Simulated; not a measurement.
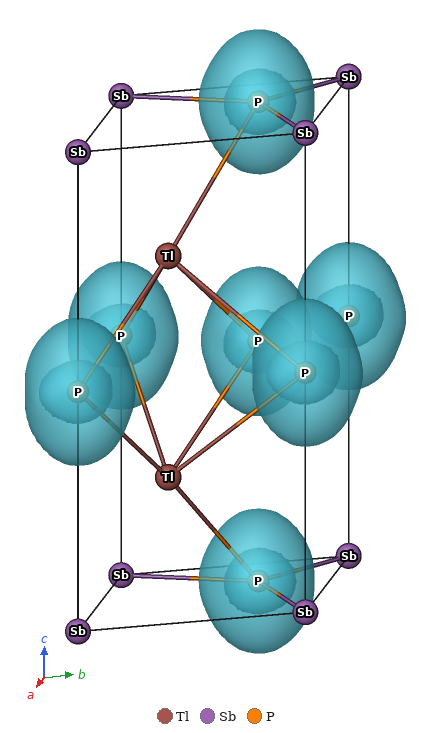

Figure 1: Tl2SbP3. Isosurface of the electron localisation function at 0.7 (cyan), seen slightly off an axis. Core shells and regions of very low density are left out. Sticks mark near contacts.

Space group P-6m2; a cell that goes back to a database of computed crystals (as listed there, or changed since), not necessarily the ambient phase; started from the Ce2CuGe3-187 prototype, which need not be the ambient phase.

Computed with DFT, PBEsol, plane waves, PAW.

In a PAW calculation such maps are meaningful between the atoms, not at the nuclei.

**Describe the localisation domains.**

The ELF exceeds this value in three regions wrapped around P (the valence shell of each), counted in one cell of 6 atoms. Regions shared between cells count once. Along the contacts the grid gives the following. Sb–P (2.54 Å): the ELF peaks at about 0.85 in the valence shell of P, 0.8 Å from its nucleus, and is about 0.55 at the midpoint. Tl–P (3.28 Å): the ELF is about 0.15 at the midpoint (no localised pair shows between them).

The PBEsol relaxation behind this (6 atoms in its input) took 18 s of wall time on 2 threads of Intel Xeon 6975P-C (Granite Rapids), with a peak memory of 0.51 GiB. The host was shared, so the time is rough. The program was a development build.
